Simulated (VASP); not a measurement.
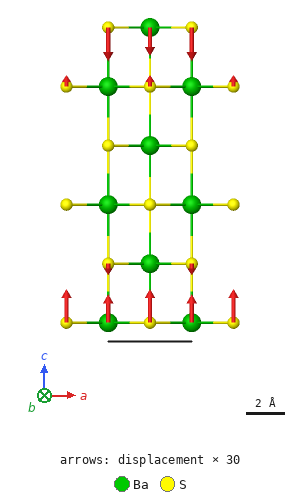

This is a relaxation of a slab of composition BaS. The starting structure is drawn; red arrows show the displacements, 30 times their true length.

Style: ball-and-stick. Shown: the cell of the calculation, outlined in the plane, without the vacuum, along the b axis.

The run lets the atoms move in a fixed cell.

All numbers below come from Kohn-Sham DFT of a periodic cell, LDA, VASP PAW LDA potentials, recommended (VASP).

The input:
```
SYSTEM = BaS
ALGO     = Normal         ! electronic algorithm
DIPOL    = 0.5 0.5 0.500
EDIFF    = 1E-7           ! SCF threshold, eV
EDIFFG   = -0.01          ! ionic threshold
ENCUT    = 520            ! plane-wave cutoff, eV
IBRION   = 2              ! ionic algorithm
IDIPOL   = 3            
ISIF     = 2              ! what is computed and relaxed
ISMEAR   = 0              ! smearing method
KPAR     = 4            
LASPH    = .TRUE.         ! aspherical terms in the spheres
LCHARG   = .FALSE.        ! write CHGCAR
LDIPOL   = .TRUE.       
LREAL    = .FALSE.        ! projectors in reciprocal space
LWAVE    = .FALSE.        ! write WAVECAR
NELM     = 120            ! most SCF steps
NSW      = 90             ! ionic steps
PREC     = Accurate       ! precision mode
SIGMA    = 0.03           ! smearing width, eV
```

Command:
```bash
cat potpaw_LDA.64/Ba_sv/POTCAR potpaw_LDA.64/S/POTCAR > POTCAR
mpirun -np 4 vasp_std > vasp.out
```

Question: Describe the change and its energy.

Answer: The largest moves relative to the layer's centre, 0.060 Å, are those of S atoms. Largest moves by element: S 0.060 Å, Ba 0.051 Å. The cell doesn't change. Near-neighbour distances that change, for instance: Ba–S 3.152 → 3.080 Å, Ba–S 3.152 → 3.169 Å, Ba–S 3.152 → 3.143 Å. After 11 geometry steps the energy has fallen by 18.0 meV per cell of the calculation. The largest force component goes from 0.15 to 0.0078 eV/Å.

Run time: the LDA relaxation behind this (12 atoms in its input) needed 28 min on 4 MPI ranks of Intel Xeon Platinum 8488C (Sapphire Rapids). The host was shared with other jobs, which can slow a run.
